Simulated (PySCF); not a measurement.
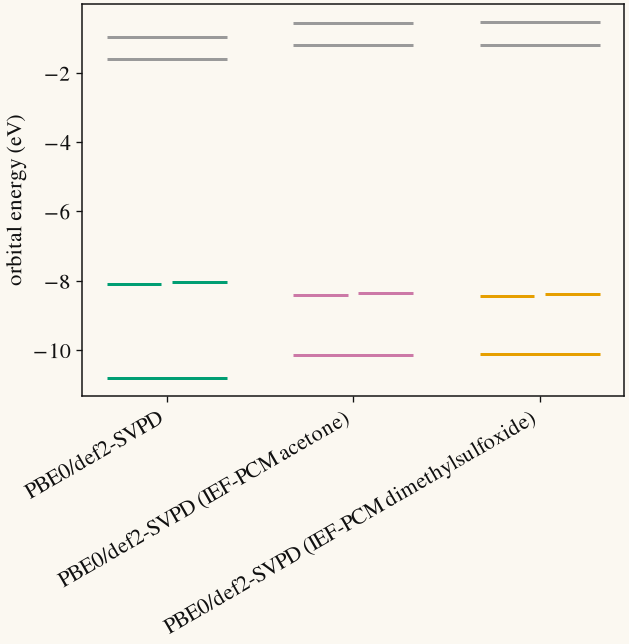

Frontier orbital energies of C₃H₅BF₃NO, SMILES [BH3-][N+]#CCOC(F)(F)F at one geometry, PySCF 2.14.0, at a PBE0-D3(BJ)/def2-SVP geometry (no frequency check). Empty levels are grey, levels within 0.1 eV stand side by side; all columns show the same few orbitals around the gap.

**How do the frontier levels move from column to column?**

The separation grows from 6.43 eV (PBE0/def2-SVPD) to 7.18 eV (PBE0/def2-SVPD (IEF-PCM dimethylsulfoxide)).

```tsv
level	HOMO (eV)	LUMO (eV)	separation (eV)
PBE0/def2-SVPD	−8.05	−1.62	6.43
PBE0/def2-SVPD (IEF-PCM acetone)	−8.36	−1.21	7.15
PBE0/def2-SVPD (IEF-PCM dimethylsulfoxide)	−8.37	−1.20	7.18
```

Limits of at least one run: empty levels above zero depend strongly on the basis; one conformer of a flexible molecule.

Run times: 3 timed runs behind this (TDDFT PBE0/def2-SVPD; inputs of 14 atoms) took 99 s to 2 min of wall time each, on one thread of Intel Xeon at 2.5 GHz. The hosts were shared with other jobs.
